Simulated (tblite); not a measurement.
Geometry relaxation of C6H8ClFSi (part 1 of 2)

System: C6H8ClFSi.
Method: GFN2-xTB geometry optimisation, gas phase (tblite 0.8.0).

It belongs to a series of runs on one base structure; here: C replaced by Si.

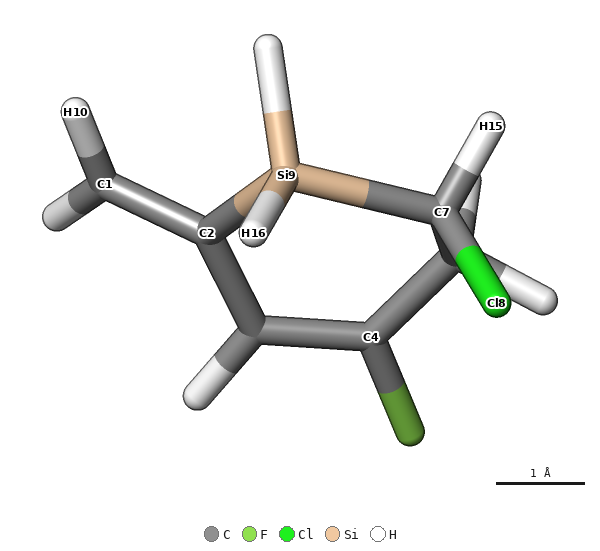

The starting structure (stick view, seen at a tilt; atoms are numbered from 1 in the order of the input).

Input
```
{"job": {"kind": "relax", "xc": "GFN2-xTB", "basis": "xTB"}, "charge": 0, "multiplicity": 1}
C      2.553700     0.151100    -0.112700
C      1.221500     0.049500    -0.323800
C      0.634000    -1.231200    -0.660100
C     -0.578400    -1.511100    -0.200300
F     -1.072300    -2.748700    -0.566900
C     -1.391900    -0.668000     0.668700
C     -1.498400     0.773600     0.344800
Cl    -2.687000     1.210200    -0.862200
Si     0.142800     1.538300    -0.146500
H      2.906800     1.136900     0.149200
H      3.201900    -0.713800    -0.205900
H      1.173300    -1.926700    -1.309300
H     -2.437800    -1.088400     0.619300
H     -1.091900    -0.844200     1.738900
H     -1.786000     1.307200     1.304800
H     -0.006100     2.251200    -1.393700
H      0.708800     2.326200     0.945700
```

The first line tells a small driver script what to run in tblite; the rest is the geometry in Å.

Run on 1 CPU thread, shared host.

Launch command:
```bash
OMP_NUM_THREADS=1 python <driver script> task.json out
```

Output
```
step      E/eV     max force
  0    -758.41791    3.111
  1    -758.64465    1.368
  2    -758.68688    0.730
  3    -758.72072    0.509
  4    -758.76319    0.353
  5    -758.77637    0.366
  6    -758.79365    0.255
  7    -758.80011    0.239
  8    -758.80598    0.281
  9    -758.81307    0.212
 10    -758.81825    0.172
 11    -758.82166    0.155
 12    -758.82443    0.151
 13    -758.82786    0.178
 14    -758.83174    0.199
 15    -758.83528    0.168
 16    -758.83827    0.098
 17    -758.84116    0.118
 18    -758.84404    0.138
 19    -758.84636    0.119
 20    -758.84795    0.092
 21    -758.84926    0.089
 22    -758.85058    0.086
 23    -758.85170    0.094
 24    -758.85250    0.058
 25    -758.85320    0.075
 26    -758.85408    0.099
 27    -758.85520    0.113
 28    -758.85641    0.104
 29    -758.85763    0.089
 30    -758.85916    0.112
 31    -758.86129    0.143
 32    -758.86380    0.186
 33    -758.86606    0.141
 34    -758.86780    0.106
 35    -758.86957    0.123
 36    -758.87215    0.187
 37    -758.87565    0.259
 38    -758.87954    0.237
 39    -758.88344    0.136
 40    -758.88722    0.141
 41    -758.89055    0.144
 42    -758.89330    0.159
 43    -758.89508    0.137
 44    -758.89694    0.122
 45    -758.89899    0.109
 46    -758.90410    0.121
 47    -758.90587    0.116
 48    -758.90820    0.128
 49    -758.90959    0.111
 50    -758.91147    0.104
 51    -758.91345    0.123
 52    -758.91518    0.099
 53    -758.91671    0.116
 54    -758.91790    0.078
 55    -758.91881    0.061
 56    -758.91964    0.085
 57    -758.92057    0.084
 58    -758.92169    0.090
 59    -758.92290    0.086
 60    -758.92405    0.089
 61    -758.92529    0.093
 62    -758.92685    0.118
 63    -758.92853    0.109
 64    -758.92993    0.100
 65    -758.93106    0.097
 66    -758.93233    0.135
 67    -758.93454    0.173
 68    -758.93912    0.195
 69    -758.94303    0.129
 70    -758.94576    0.146
 71    -758.94797    0.143
 72    -758.95051    0.151
 73    -758.95398    0.152
 74    -758.95790    0.114
 75    -758.95970    0.152
 76    -758.96107    0.112
 77    -758.96290    0.087
 78    -758.96464    0.067
 79    -758.96551    0.080
 80    -758.96662    0.082
 81    -758.96763    0.078
 82    -758.96878    0.067
 83    -758.96965    0.067
 84    -758.97019    0.063
 85    -758.97052    0.041
 86    -758.97089    0.036
 87    -758.97113    0.043
 88    -758.97143    0.041
 89    -758.97170    0.032
 90    -758.97194    0.029
 91    -758.97209    0.026
 92    -758.97217    0.016
 93    -758.97222    0.014
 94    -758.97226    0.013
 95    -758.97231    0.011
 96    -758.97235    0.013
 97    -758.97238    0.012
 98    -758.97240    0.010
```

Trajectory as extended XYZ (Å, eV, eV/Å), 13 of the 99 frames kept, from step=0 to step=98
```
17
Properties=species:S:1:pos:R:3:forces:R:3 step=0 energy=-758.41791
C     2.5537    0.1511   -0.1127   -1.0860   0.0160  -0.2880
C     1.2215    0.0495   -0.3238    1.9370  -0.6040   0.0320
C     0.6340   -1.2312   -0.6601    0.1000   0.1460  -0.3530
C    -0.5784   -1.5111   -0.2003    0.7370  -1.1580  -1.2180
F    -1.0723   -2.7487   -0.5669   -0.2410   0.6600   0.4950
C    -1.3919   -0.6680    0.6687   -2.2400  -1.7890   1.2080
C    -1.4984    0.7736    0.3448    0.3610   1.6860   1.9020
Cl   -2.6870    1.2102   -0.8622   -0.6360  -0.1930  -0.4150
Si    0.1428    1.5383   -0.1465    0.4280   0.4970  -0.0640
H     2.9068    1.1369    0.1492    0.4960  -0.3790  -0.0180
H     3.2019   -0.7138   -0.2059    0.0380   0.4380   0.1070
H     1.1733   -1.9267   -1.3093   -0.2010   0.2370   0.3980
H    -2.4378   -1.0884    0.6193    0.6100   0.1120   0.1090
H    -1.0919   -0.8442    1.7389   -0.0140   0.4170  -0.7520
H    -1.7860    1.3072    1.3048   -0.2170  -0.5300  -0.9430
H    -0.0061    2.2512   -1.3937   -0.0030   0.2470  -0.2550
H     0.7088    2.3262    0.9457   -0.0680   0.1940   0.0580
17
Properties=species:S:1:pos:R:3:forces:R:3 step=8 energy=-758.80598
C     2.5910    0.1463   -0.1350   -0.0440  -0.0480  -0.0270
C     1.2763    0.0461   -0.3456    0.1140   0.0180   0.0820
C     0.6250   -1.2146   -0.6840    0.0820   0.0830   0.0370
C    -0.5951   -1.5120   -0.2427    0.0220   0.0780   0.0160
F    -1.1264   -2.7264   -0.5358    0.0310   0.0950  -0.0490
C    -1.4642   -0.7057    0.6772    0.1240  -0.0150  -0.0120
C    -1.5015    0.7989    0.4096    0.0380  -0.0990   0.0360
Cl   -2.7131    1.1513   -0.8527   -0.1730   0.0030  -0.2220
Si    0.1695    1.5601   -0.1469    0.0380  -0.0940   0.0410
H     3.0236    1.0933    0.1479    0.0230  -0.1020  -0.0720
H     3.2701   -0.6907   -0.1952   -0.0550  -0.0130  -0.0600
H     1.1758   -1.9311   -1.2820   -0.0860   0.0290   0.0760
H    -2.4727   -1.1286    0.6385    0.0130   0.0510   0.0170
H    -1.0881   -0.8378    1.6973    0.0030  -0.0430   0.0410
H    -1.8827    1.2945    1.3006   -0.0670   0.0150   0.0520
H     0.0035    2.2860   -1.4080   -0.0020  -0.0130   0.1020
H     0.7019    2.3825    0.9469   -0.0620   0.0560  -0.0580
17
Properties=species:S:1:pos:R:3:forces:R:3 step=16 energy=-758.83827
C     2.6273    0.1265   -0.1513   -0.0550  -0.0190  -0.0210
C     1.3043    0.0520   -0.3023   -0.0170   0.0650  -0.0220
C     0.6391   -1.1930   -0.6553    0.0090   0.0080   0.0840
C    -0.5886   -1.4806   -0.2323   -0.0330  -0.0460  -0.0690
F    -1.1188   -2.6759   -0.5872   -0.0800  -0.0510  -0.0090
C    -1.4676   -0.7012    0.6956    0.0750  -0.0230  -0.0430
C    -1.5281    0.7973    0.4089    0.0490  -0.0540   0.0300
Cl   -2.7284    1.0965   -0.8959    0.0480  -0.0110  -0.0660
Si    0.1679    1.5486   -0.1121   -0.0550   0.0310   0.0400
H     3.1005    1.0586    0.1103    0.0300  -0.0880  -0.0200
H     3.2644   -0.7395   -0.2543    0.0140   0.0600  -0.0330
H     1.1656   -1.9262   -1.2542    0.0030   0.0910   0.0370
H    -2.4749   -1.1289    0.6530    0.0770  -0.0090   0.0520
H    -1.0779   -0.8418    1.7113   -0.0740   0.0600   0.0060
H    -1.9525    1.2943    1.2815    0.0210   0.0390  -0.0090
H     0.0003    2.2831   -1.3648    0.0030  -0.0380  -0.0220
H     0.6605    2.4422    0.9390   -0.0180  -0.0150   0.0650
17
Properties=species:S:1:pos:R:3:forces:R:3 step=24 energy=-758.85250
C     2.6302    0.1179   -0.1733    0.0260  -0.0030   0.0090
C     1.3013    0.0636   -0.2689    0.0290   0.0140  -0.0280
C     0.6362   -1.1801   -0.6274    0.0300  -0.0010   0.0160
C    -0.5948   -1.4807   -0.2258   -0.0010   0.0110  -0.0190
F    -1.1389   -2.6575   -0.6207   -0.0050  -0.0040   0.0420
C    -1.4658   -0.7023    0.7084    0.0020  -0.0060  -0.0090
C    -1.5323    0.7914    0.4015    0.0120  -0.0240   0.0270
Cl   -2.6903    1.0582   -0.9496    0.0410  -0.0080  -0.0050
Si    0.1661    1.5594   -0.0806   -0.0480  -0.0140   0.0250
H     3.1491    1.0254    0.0802   -0.0420   0.0350  -0.0030
H     3.2486   -0.7551   -0.3154    0.0000  -0.0150  -0.0260
H     1.1842   -1.8885   -1.2331   -0.0390  -0.0160  -0.0190
H    -2.4667   -1.1426    0.6812   -0.0050   0.0280   0.0240
H    -1.0795   -0.8182    1.7280    0.0130   0.0110  -0.0240
H    -1.9782    1.3002    1.2569   -0.0420   0.0100  -0.0390
H     0.0006    2.2607   -1.3529    0.0380   0.0130   0.0060
H     0.6232    2.4604    0.9814   -0.0090  -0.0310   0.0230
17
Properties=species:S:1:pos:R:3:forces:R:3 step=33 energy=-758.86606
C     2.6288    0.1246   -0.2139    0.0250  -0.0180  -0.0150
C     1.2982    0.0607   -0.2677    0.0110  -0.0090   0.0190
C     0.6240   -1.1782   -0.6211    0.0190   0.0060  -0.0510
C    -0.6052   -1.4746   -0.2111   -0.0060  -0.0170   0.0430
F    -1.1474   -2.6585   -0.5851   -0.0300   0.0240   0.0130
C    -1.4617   -0.6891    0.7310   -0.0300  -0.0070   0.0170
C    -1.5437    0.7954    0.3902    0.0010  -0.0430  -0.0310
Cl   -2.5876    1.0007   -1.0611   -0.0260  -0.0410   0.0060
Si    0.1737    1.5533   -0.0303   -0.1240   0.0150   0.0650
H     3.1434    1.0338    0.0438   -0.0260   0.0010  -0.0140
H     3.2470   -0.7391   -0.4030    0.0260  -0.0100  -0.0010
H     1.1525   -1.8841   -1.2454    0.0170  -0.0390   0.0000
H    -2.4619   -1.1309    0.7445    0.0100  -0.0150  -0.0150
H    -1.0408   -0.7864    1.7386   -0.0230   0.0620   0.0070
H    -2.0741    1.3148    1.1929    0.0860  -0.0250  -0.0940
H     0.0756    2.2643   -1.3024   -0.0020   0.0960   0.0250
H     0.5723    2.4054    1.0900    0.0710   0.0190   0.0270
17
Properties=species:S:1:pos:R:3:forces:R:3 step=41 energy=-758.89055
C     2.6121    0.1336   -0.2828    0.0540   0.0120  -0.0250
C     1.2814    0.0480   -0.2816    0.0330  -0.0580  -0.0020
C     0.6006   -1.1908   -0.6253    0.0160  -0.0290   0.0230
C    -0.6089   -1.4884   -0.1622   -0.1010  -0.0160   0.0450
F    -1.1796   -2.6654   -0.5114    0.0430  -0.0390  -0.0130
C    -1.4546   -0.6758    0.7642   -0.0720   0.0910   0.0160
C    -1.5560    0.7786    0.3180    0.0120   0.0930   0.0430
Cl   -2.4762    0.8621   -1.2256    0.0710  -0.0210   0.0220
Si    0.1886    1.5487    0.0550   -0.1430  -0.0150  -0.0010
H     3.1011    1.0547   -0.0196    0.0490   0.0150  -0.0200
H     3.2581   -0.6974   -0.5221   -0.0570  -0.0280   0.0070
H     1.1006   -1.9078   -1.2619    0.0640   0.0380   0.0170
H    -2.4453   -1.1389    0.8217    0.0530   0.0410  -0.0060
H    -1.0180   -0.6748    1.7699   -0.0070  -0.0620  -0.0320
H    -2.1624    1.3356    1.0353    0.0380  -0.0290  -0.0380
H     0.1791    2.3880   -1.1383   -0.0490   0.1010  -0.0100
H     0.5725    2.3020    1.2569   -0.0050  -0.0920  -0.0280
17
Properties=species:S:1:pos:R:3:forces:R:3 step=49 energy=-758.90959
C     2.5972    0.1437   -0.3473    0.0690  -0.0160   0.0070
C     1.2685    0.0507   -0.2856   -0.0080   0.0170  -0.1090
C     0.5904   -1.1970   -0.5984    0.0000   0.0040  -0.0170
C    -0.6164   -1.4933   -0.1251   -0.0390  -0.0030   0.0200
F    -1.1855   -2.6771   -0.4508    0.0380  -0.0260   0.0030
C    -1.4579   -0.6545    0.7852   -0.0250   0.0230   0.0120
C    -1.5608    0.7773    0.2742    0.0430   0.0120   0.0130
Cl   -2.3410    0.7517   -1.3423   -0.0190   0.0360  -0.0370
Si    0.1836    1.5470    0.0867   -0.0380   0.0390   0.0540
H     3.1058    1.0596   -0.1044    0.0010   0.0390  -0.0420
H     3.2259   -0.6926   -0.6080    0.0000  -0.0570   0.0070
H     1.1010   -1.9046   -1.2366   -0.0010  -0.0440   0.0460
H    -2.4467   -1.1128    0.8744    0.0180  -0.0080  -0.0490
H    -1.0062   -0.6271    1.7824   -0.0130   0.0020   0.0150
H    -2.2265    1.3580    0.9125    0.0030  -0.0270  -0.0100
H     0.2023    2.5315   -0.9922   -0.0400  -0.0240  -0.0090
H     0.5593    2.1516    1.3654    0.0120   0.0340   0.0970
```

Run time: the GFN2-xTB geometry optimisation behind this (17 atoms in its input) took 1.6 s (wall time) on one thread of Arm Neoverse N1, with a peak memory of 0.18 GiB. The machine was shared, so the time is rough.
